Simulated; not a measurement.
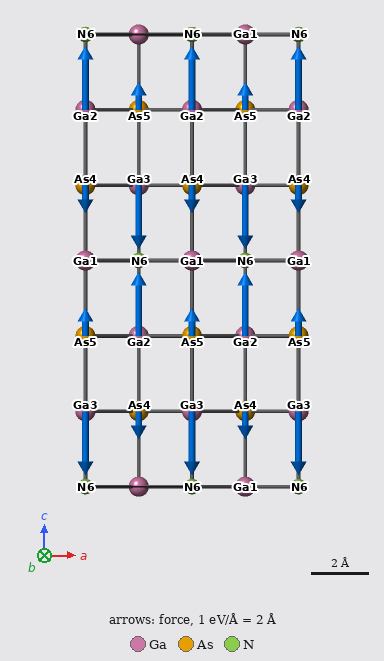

Starting geometry of a crystal of Ga$_{3}$As$_{2}$N (a generated structure, set up in I4/mmm) (coarse preliminary run) with the computed forces as blue arrows. The picture is a ball-and-stick view of the conventional cell (2 times the calculation's cell), repeated 2 × 1 × 1 with one cell outlined, seen along the b axis. Lengths and directions refer to the drawn axes.

Method: DFT PBE, scalar-relativistic, plane waves, PAW.

The input:
```yaml
crystal:
  lattice:
    - [-1.88503942, 1.88503942, 7.99754493]
    - [1.88503942, -1.88503942, 7.99754493]
    - [1.88503942, 1.88503942, -7.99754493]
  atoms:
    - { symbol: Ga, position: [0.5, 0.5, 0.0] }
    - { symbol: Ga, position: [0.83333333, 0.83333333, 0.0] }
    - { symbol: Ga, position: [0.16666667, 0.16666667, 0.0] }
    - { symbol: As, position: [0.66666667, 0.66666667, 0.0] }
    - { symbol: As, position: [0.33333333, 0.33333333, 0.0] }
    - { symbol: "N", position: [0.0, 0.0, 0.0] }
basis:
  ecutwfc: 420
kpoints:
  mp_grid: { grid: [6, 6, 6] }
hamiltonian:
  xc: pbe
scf:
  occupations: { method: gaussian, width: 0.1 }
  lower_state_search: "off"
output:
  forces: true
  stress: true
  eigenvalues: true
relax:
  adjacent_minimum: "off"
  f_tol: 0.04
  max_steps: 70
  cell: { stress_tol: 0.4 }
```

Launched with:
```bash
dft run input.yaml --threads 1 --pin off --max-ram 2560MiB --backend cpu --events-out ev --progress --plain --runs-dir out
```

### What follows when this structure is relaxed?

It isn't relaxed: the largest force vector, on Ga atoms, is 1.13 eV/Å. The atoms end up moving mostly along the starting forces (cosine between the two patterns 0.97). The largest moves relative to the cell, 0.85 Å, are those of Ga2 and Ga3. Ga2 goes along +c. By element the largest moves are Ga 0.85 Å, As 0.15 Å. N stays in place. The drawn cell changes as follows: a = b 3.770 → 3.569 Å (−5.3 %), c 15.995 → 16.730 Å (+4.6 %); the volume changes by −6.2 %. Near-neighbour distances that change, for instance: Ga2–As4 2.666 → 3.785 Å, Ga2–N6 2.666 → 1.940 Å, Ga1–N6 2.666 → 2.524 Å, Ga2–As5 2.666 → 2.619 Å. Near contacts open: Ga2–As4 (2.67 → 3.78 Å), Ga3–As5 (2.67 → 3.78 Å). Bond angles that change, for instance: As4–Ga3–As4 180.0° → 149.0°, Ga3–As4–Ga3 180.0° → 149.0°, Ga1–As4–Ga3 90.0° → 74.5°. The space group stays I4/mmm (No. 139). Over 8 accepted moves (9 points after the start) the energy falls by 314 meV per atom. The largest force component goes from 1.1 to 0.0084 eV/Å. Pressure: −7.47 GPa at the start and −0.04 GPa at the end. The SCF was repeated once at an unchanged geometry on a basis and grid sized afresh for the cell, which shifted the energy by 0.5 meV per atom at most. Cost: 2 min on 1 thread of Arm Neoverse V2 (shared host), peak memory 0.45 GiB.
